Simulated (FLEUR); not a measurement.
# Collinear magnetic orders of 1 ML V on Re(0001), fcc site, 4 substrate layers with FLEUR

Wanted: the moments of 1 ML V on Re(0001), fcc site, 4 substrate layers and the energy of each order that was tried.

Program: FLEUR MaX-R8.1. Level of theory: PBE; all-electron FLAPW film, Dirac cores, scalar-relativistic bands. Results are calculated unless marked as measured.

## (1) Set-up

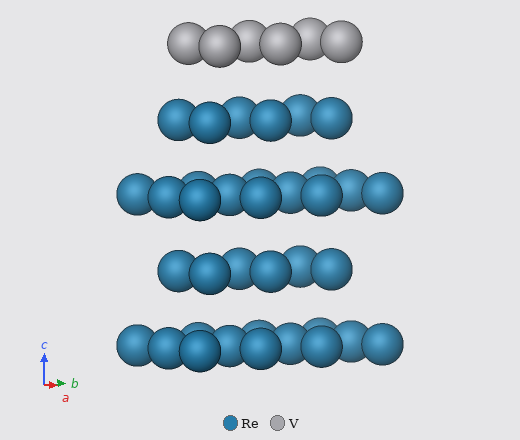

The starting structure, seen from the side, with the c axis up (rhenium blue, vanadium grey). 2×3×1 cells are drawn. Some periodic images of atoms are drawn too.

The cell holds 5 atoms: 4 Re and 1 V. Cell: a = 2.761 Å, b = 2.761 Å, c = 22.892 Å, α = 90.0°, β = 90.0°, γ = 120.0°. Pseudomorphic film on a typed substrate lattice, hard-sphere layer spacings, unrelaxed. Vacuum lies along c.

Coordinates:

```cif
data_structure
_symmetry_space_group_name_H-M 'P 1'
_symmetry_Int_Tables_number 1
_cell_length_a 2.7608
_cell_length_b 2.7608
_cell_length_c 22.8918
_cell_angle_alpha 90.000
_cell_angle_beta 90.000
_cell_angle_gamma 120.000
_cell_volume 151.11
loop_
_atom_site_label
_atom_site_type_symbol
_atom_site_fract_x
_atom_site_fract_y
_atom_site_fract_z
_atom_site_occupancy
Re1 Re 0.00000 0.00000 0.30579 1
Re2 Re 0.66667 0.33333 0.40316 1
Re3 Re 0.00000 0.00000 0.50054 1
Re4 Re 0.66667 0.33333 0.59791 1
V5 V 0.33333 0.66667 0.69421 1
```

## (2) Start 1: ferro +++++

The parallel start is the test of whether parallel moments hold.

inpgen writes inp.xml from crystal.txt; cutoffs, mixing, functional, smearing and local orbitals are then set in the file. The k list default-1 (kpts.xml, not shown) is a Γ-centred 12×12×1 mesh; where the ranks do not divide the number of points, some are split in two of half the weight. The seed on Re dies away in this run, so the pattern is judged on the other seeded atoms.

Input file inp.xml:

```
<?xml version="1.0" encoding="UTF-8" standalone="no"?>
<fleurInput fleurInputVersion="0.39">
   <comment>
      VRe4
   </comment>
   <calculationSetup>
      <cutoffs Kmax="3.6" Gmax="10.8" GmaxXC="10.8" numbands="0"/>
      <scfLoop itmax="120" minDistance="0.00002" maxIterBroyd="15" imix="Anderson" alpha="0.03" precondParam="0.0" spinf="2.0" sdNocoIR="T"/>
      <coreElectrons ctail="T" frcor="F" kcrel="0" coretail_lmax="0"/>
      <xcFunctional name="pbe" relativisticCorrections="F"/>
      <magnetism jspins="2"/>
      <soc l_soc="F" theta="0.0" phi="0.0" spav="F"/>
      <expertModes spex="0" secvar="F"/>
      <geometryOptimization l_f="F" forcealpha="1.0" forcemix="BFGS" epsdisp="0.00001" epsforce="0.00001"/>
      <ldaU l_linMix="F" mixParam="0.05" spinf="1.0"/>
   </calculationSetup>
   <cell>
      <bzIntegration valenceElectrons="73.0" mode="hist" fermiSmearingEnergy="0.00110248">
         <kPointListSelection listName="default-1"/>
         <xi:include xmlns:xi="http://www.w3.org/2001/XInclude" href="kpts.xml"> </xi:include>
      </bzIntegration>
      <xi:include xmlns:xi="http://www.w3.org/2001/XInclude" href="sym.xml"> </xi:include>
      <filmLattice scale="1.0" dVac="22.48" dTilda="24.98">
         <bravaisMatrixFilm>
            <row-1>    5.2171559559627658    -0.0000000165162063</row-1>
            <row-2>   -2.6085779636761557     4.5181896016222423</row-2>
         </bravaisMatrixFilm>
         <vacuumEnergyParameters vacuum="1" spinUp="-.25" spinDown="-.25"/>
         <vacuumEnergyParameters vacuum="2" spinUp="-.25" spinDown="-.25"/>
      </filmLattice>
   </cell>
   <atomSpecies>
      <species name="Rhenium (R1.000" element="Re" atomicNumber="75">
         <mtSphere radius="2.44" gridPoints="807" logIncrement="0.016"/>
         <atomicCutoffs lmax="10" lnonsphr="8"/>
         <electronConfig flipSpins="F">
            <coreConfig>(1s1/2) (2s1/2) (2p1/2) (2p3/2) (3s1/2) (3p1/2) (3p3/2) (4s1/2) (3d3/2) (3d5/2) (4p1/2) (4p3/2) (4d3/2) (4d5/2) (4f5/2) (4f7/2)</coreConfig>
            <valenceConfig>(5s1/2) (5p1/2) (5p3/2) (6s1/2) (5d3/2) (5d5/2)</valenceConfig>
            <stateOccupation state="(5d3/2)" spinUp="1.0" spinDown="1.0"/>
            <stateOccupation state="(5d5/2)" spinUp="2.0" spinDown="1.0"/>
         </electronConfig>
         <energyParameters s="6" p="6" d="5" f="5"/>
         <lo type="SCLO" l="0" n="5" eDeriv="0"/>
         <lo type="SCLO" l="1" n="5" eDeriv="0"/>
      </species>
      <species name="Vanadium (1.501" element="V" atomicNumber="23">
         <mtSphere radius="2.44" gridPoints="807" logIncrement="0.015"/>
         <atomicCutoffs lmax="10" lnonsphr="8"/>
         <electronConfig flipSpins="F">
            <coreConfig>(1s1/2) (2s1/2) (2p1/2) (2p3/2)</coreConfig>
            <valenceConfig>(3s1/2) (3p1/2) (3p3/2) (4s1/2) (3d3/2) (3d5/2)</valenceConfig>
            <stateOccupation state="(3d3/2)" spinUp="0.6" spinDown="0.6"/>
            <stateOccupation state="(3d5/2)" spinUp="1.6505" spinDown="0.1495"/>
         </electronConfig>
         <energyParameters s="4" p="4" d="3" f="4"/>
         <lo type="SCLO" l="0" n="3" eDeriv="0"/>
         <lo type="SCLO" l="1" n="3" eDeriv="0"/>
      </species>
   </atomSpecies>
   <atomGroups>
      <atomGroup species="Rhenium (R1.000">
         <filmPos label="                   1">.0000000000 .0000000000 -8.4015555539</filmPos>
         <force calculate="T" relaxXYZ="TTT"/>
      </atomGroup>
      <atomGroup species="Rhenium (R1.000">
         <filmPos label="                   2">-1.000/3.000 1.000/3.000 -4.1891842930</filmPos>
         <force calculate="T" relaxXYZ="TTT"/>
      </atomGroup>
      <atomGroup species="Rhenium (R1.000">
         <filmPos label="                   3">.0000000000 .0000000000 .0232302271</filmPos>
         <force calculate="T" relaxXYZ="TTT"/>
      </atomGroup>
      <atomGroup species="Rhenium (R1.000">
         <filmPos label="                   4">-1.000/3.000 1.000/3.000 4.2356014880</filmPos>
         <force calculate="T" relaxXYZ="TTT"/>
      </atomGroup>
      <atomGroup species="Vanadium (1.501">
         <filmPos label="                   5">1.000/3.000 -1.000/3.000 8.4015555539</filmPos>
         <force calculate="T" relaxXYZ="TTT"/>
      </atomGroup>
   </atomGroups>
   <output dos="F" band="F" slice="F">
      <bandDOS minEnergy="-.5*Htr" maxEnergy="0.5*Htr" sigma="0.015" storeEVData="T"/>
      <plotting iplot="0" polar="F">
         <plot TwoD="T" vec1="  1.0  0.0  0.0" vec2="  0.0  1.0  0.0" vec3="  0.0  0.0  1.0" zero="  0.0  0.0 -0.5" file="plot"/>
      </plotting>
      <moessbauerParams electricFieldGradient="F" isomerShift="F" coreHyperfine="F" valenceHyperfine="F"/>
   </output>
</fleurInput>
```

Input file crystal.txt:

```
VRe4
&input film=T cartesian=F /
2.76080003766  -0.00000000874  0.00000000000
-1.38040001126  2.39092297175  0.00000000000
0.00000000000  0.00000000000  1.00000000000
1.8897261246
1.0 1.0 1.0

5
75 0.00000000000  0.00000000000  -8.40155555391 : 1.000
75 0.66666666667  0.33333333333  -4.18918429302 : 1.000
75 0.00000000000  0.00000000000  0.02323022713 : 1.000
75 0.66666666667  0.33333333333  4.23560148802 : 1.000
23 0.33333333333  0.66666666667  8.40155555391 : 1.501

&kpt div1=12 div2=12 div3=1 gamma=T /
```

The run is started by

```console
> OMP_NUM_THREADS=1 inpgen -f crystal.txt > inpgen.log  # inp.xml is then edited as shown
> OMP_NUM_THREADS=1 mpirun -n 4 fleur_MPI > fleur.log
```

The program printed:

```text
Welcome to FLEUR        (www.flapw.de)
      MaX-Release 8.1          (www.max-centre.eu)

 ========== k-point set info ==========
 Selected k-point list: default-1
 k-point list type: mesh
 0 x 0 x 0
 Number of k points: 20

 ------------Calculation Setup---------------------------
 Number of MPI-tasks      :            4
 Number of PE/node        :            4
 Number of OMP-threads    :            1
 k-points in parallel     :            4
 pe's per k-point         :            1
 No of k-point loops      :            5
 Eigenvalue solver        :       lapack
 Number of basis functions:          507
 Approximate size of matrices (H+S) per k-point:         0.008 GB
 --------------------------------------------------------
 Iteration:     1   Distance:      21.34056824 me/bohr^3
 Iteration:     2   Distance:      14.96462887 me/bohr^3
 Iteration:     3   Distance:      27.37903473 me/bohr^3
 Iteration:     4   Distance:      12.80141718 me/bohr^3
 Iteration:     5   Distance:      10.86120812 me/bohr^3
 Iteration:     6   Distance:       8.67533448 me/bohr^3
 Iteration:     7   Distance:      12.23727676 me/bohr^3
 Iteration:     8   Distance:       8.54422224 me/bohr^3
 Iteration:     9   Distance:       8.46320245 me/bohr^3
 Iteration:    10   Distance:       3.55737111 me/bohr^3
[... 45 iterations left out ...]
 Iteration:    56   Distance:       0.00013678 me/bohr^3
 Iteration:    57   Distance:       0.00005193 me/bohr^3
 Iteration:    58   Distance:       0.00005161 me/bohr^3
 Iteration:    59   Distance:       0.00005110 me/bohr^3
 Iteration:    60   Distance:       0.00005068 me/bohr^3
 Iteration:    61   Distance:       0.00004589 me/bohr^3
 Iteration:    62   Distance:       0.00004354 me/bohr^3
 Iteration:    63   Distance:       0.00005356 me/bohr^3
 Iteration:    64   Distance:       0.00003465 me/bohr^3
 Iteration:    65   Distance:       0.00001011 me/bohr^3

 ********************************************************************
 Run finished successfully
 Stop message:
   all done
 ********************************************************************

--- out.xml (last complete iteration) ---
<iteration numberForCurrentRun="   65" overallNumber="   65">
         [... left out ...]
         <bandgap value="0.0314579071" units="eV"/>
         <sumValenceSingleParticleEnergies value="-88.5360949855" units="Htr"/>
         <FermiEnergy value="-0.1599489358" units="Htr"/>
         <valenceDensity>
            <mtCharges spin="1">
               <mtCharge atomType="1" total="6.4416853" s="1.2152904" p="3.1219427" d="2.0762314" f="0.0222378"/>
               <mtCharge atomType="2" total="6.5230241" s="1.2134998" p="3.1678862" d="2.1022830" f="0.0307672"/>
               <mtCharge atomType="3" total="6.5275234" s="1.2157784" p="3.1690590" d="2.1018128" f="0.0325457"/>
               <mtCharge atomType="4" total="6.5089062" s="1.2171115" p="3.1618836" d="2.0960092" f="0.0263036"/>
               <mtCharge atomType="5" total="6.3919201" s="1.1826184" p="3.1580853" d="2.0340182" f="0.0134769"/>
            </mtCharges>
            <mtCharges spin="2">
               <mtCharge atomType="1" total="6.4371804" s="1.2152224" p="3.1215574" d="2.0721745" f="0.0222361"/>
               <mtCharge atomType="2" total="6.5303272" s="1.2135303" p="3.1673032" d="2.1100903" f="0.0308270"/>
               <mtCharge atomType="3" total="6.5250690" s="1.2150265" p="3.1670470" d="2.1020988" f="0.0325212"/>
               <mtCharge atomType="4" total="6.5172017" s="1.2193022" p="3.1553447" d="2.1104584" f="0.0253095"/>
               <mtCharge atomType="5" total="5.2711210" s="1.1671821" p="3.0935752" d="0.9979052" f="0.0097994"/>
            </mtCharges>
            <spinDependentCharge spin="1" total="37.2110489" interstitial="4.6420169" mtSpheres="32.3930590" vacuum1="0.0957852" vacuum2="0.0801879"/>
            <spinDependentCharge spin="2" total="35.7889513" interstitial="4.3911895" mtSpheres="31.2808993" vacuum1="0.0356115" vacuum2="0.0812511"/>
            <totalCharge value="73.0000002085"/>
         </valenceDensity>
         [... left out ...]
         <allElectronCharges>
            <spinDependentCharge spin="1" total="162.2110488" interstitial="4.6498059" mtSpheres="157.3852526" vacuum1="0.0957852" vacuum2="0.0802052"/>
            <spinDependentCharge spin="2" total="160.7889512" interstitial="4.3989786" mtSpheres="156.2730928" vacuum1="0.0356115" vacuum2="0.0812683"/>
            <totalCharge value="322.9999999581"/>
         </allElectronCharges>
         <magneticMomentsInMTSpheres units="muBohr">
            <globalMagMoment atomType="1" vec="0.00000   0.00000   0.00450"/>
            <localMagMoment atomType="1" vec="0.00000   0.00000   0.00450"/>
            <globalMagMoment atomType="2" vec="0.00000   0.00000  -0.00730"/>
            <localMagMoment atomType="2" vec="0.00000   0.00000  -0.00730"/>
            <globalMagMoment atomType="3" vec="0.00000   0.00000   0.00245"/>
            <localMagMoment atomType="3" vec="0.00000   0.00000   0.00245"/>
            <globalMagMoment atomType="4" vec="0.00000   0.00000  -0.00829"/>
            <localMagMoment atomType="4" vec="0.00000   0.00000  -0.00829"/>
            <globalMagMoment atomType="5" vec="0.00000   0.00000   1.12080"/>
            <localMagMoment atomType="5" vec="0.00000   0.00000   1.12080"/>
         </magneticMomentsInMTSpheres>
         <moessbauerParams unitsHFF="kG" unitsIS="e/bohr^3" unitsEFG="Htr/bohr^2">
         </moessbauerParams>
         <totalEnergy value="   -67821.3522018278" units="Htr">
            <sumOfEigenvalues value="   -41705.8344864903">
               <coreElectrons value="-41617.2983915047"/>
               <valenceElectrons value="-88.5360949855"/>
            </sumOfEigenvalues>
            <densityCoulombPotentialIntegral value="-116497.2555488421"/>
            <densityEffectivePotentialIntegral value="-118300.2102208665"/>
            <chargeDenXCDenIntegral value="-1378.3449347500"/>
            <FockExchangeEnergyValence value="0.0000000000"/>
            <FockExchangeEnergyCore value="0.0000000000"/>
            <atomTypeDependentContributions atomType="1">
               <electronNucleiInteractionDifferentMTs value="20890.8363718342"/>
               <MadelungTerm value="-23.5444266270"/>
            </atomTypeDependentContributions>
            <atomTypeDependentContributions atomType="2">
               <electronNucleiInteractionDifferentMTs value="20894.1611106957"/>
               <MadelungTerm value="-20.3382072983"/>
            </atomTypeDependentContributions>
            <atomTypeDependentContributions atomType="3">
               <electronNucleiInteractionDifferentMTs value="20894.1262925466"/>
               <MadelungTerm value="-20.4380924955"/>
            </atomTypeDependentContributions>
            <atomTypeDependentContributions atomType="4">
               <electronNucleiInteractionDifferentMTs value="20893.6934406293"/>
               <MadelungTerm value="-20.8318807635"/>
            </atomTypeDependentContributions>
            <atomTypeDependentContributions atomType="5">
               <electronNucleiInteractionDifferentMTs value="1126.7775488596"/>
               <MadelungTerm value="-4.0078552834"/>
            </atomTypeDependentContributions>
            <tkbTimesEntropy value="0.0003549689"/>
            <freeEnergy value="-67821.3525567967"/>
            <extrapolationTo0K value="-67821.3523793122"/>
         </totalEnergy>
         <densityConvergence units="me/bohr^3">
            <chargeDensity spin="1" distance="0.0000058700"/>
            <chargeDensity spin="2" distance="0.0000074596"/>
            <overallChargeDensity distance="0.0000101097"/>
            <spinDensity distance="0.0000088319"/>
         </densityConvergence>
      </iteration>
```

Elapsed: 5 min, on 4 MPI ranks of Arm Neoverse V1, shared host; peak memory 0.5 GiB; 20 min of CPU time.

Spin moment in the muffin-tin sphere by atom:

| atom | spin moment in the muffin-tin sphere (μB) |
| --- | --- |
| Re1 | 0.00 |
| Re2 | -0.01 |
| Re3 | 0.00 |
| Re4 | -0.01 |
| V5 | 1.12 |

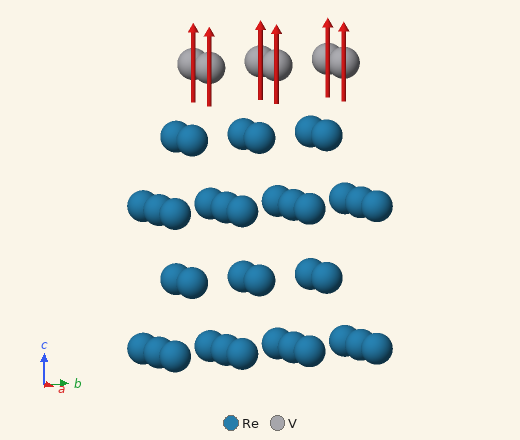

Spin moment in the muffin-tin sphere as arrows, the longest 1.12 μB. Up and down stand for the sign. Arrows give size and sign along the axis of quantisation, drawn up and down the page. 2×3×1 cells are drawn. Some periodic images of atoms are drawn too.

This step gave:

* free energy: -1845513.0201 eV
* program's band gap on this mesh (in a metal only a level spacing): 0.03146 eV
* magnetization: 1.422 μB
* final state: ferromagnetic

After 65 cycles the largest moment stands at 1.12 μB.

(Continued in part 2 of 4.)

[Logs and program files are shortened in this print: banners, set-up blocks, solver, clock and traceback lines can be left out without a mark of their own.]

[Logs are printed without paths, hosts, clocks, repeated set-up lines and the standing remarks that a program may print on its own settings, such as how far it seeks lower states.]

[Hosts, paths, dates, database ids (printed as entryN), source tags and the programs' standing remarks are cut or masked in the printed files.]

[Where a cell is said to come from a database of computed structures, the database is the Materials Project.]
